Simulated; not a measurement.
# Bands of 1T-CdF₂ 5 layers along high-symmetry lines in an electric field

1T-CdF₂ 5 layers; a = 3.537 Å in the plane. Calculated with the PBE functional (a plane-wave cutoff of 420 eV and 18 × 18 × 1 k-points). The field stands at right angles to the layer. Each panel has its zero at its own valence-band top.

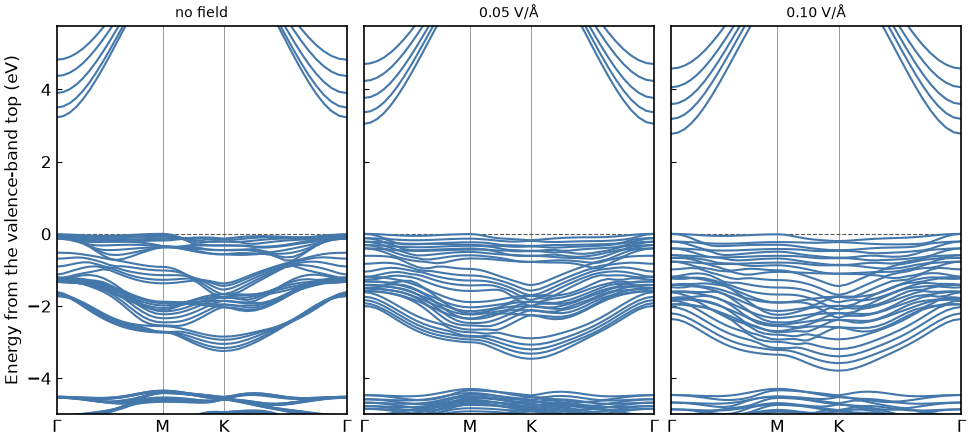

```
   field  gap on the path (eV)  smallest vertical gap (eV)  valence top  conduction bottom
no field                  3.23                        3.24            M                  Γ
0.05 V/Å                  3.05                        3.05            Γ                  Γ
0.10 V/Å                  2.77                        2.77            Γ                  Γ
```

The gap on this path is largest with no field, 3.23 eV, and smallest with 0.10 V/Å, 2.77 eV. Gaps from PBE tend to fall short of measured ones, often by a third or more. The run leaves out spin–orbit coupling, which splits some of these bands by up to a few tenths of an eV.

What the underlying runs cost (PBE-D3(BJ), CdF2, 15 atoms, k-mesh 18×18×1, cutoff 420 eV), all on 4 threads of Arm Neoverse V1, shared host:

| run | runs | wall time |
| --- | --- | --- |
| SCF, bands and DOS | 1 | 2.4 min |
| SCF and bands | 2 | 2.1 min each |
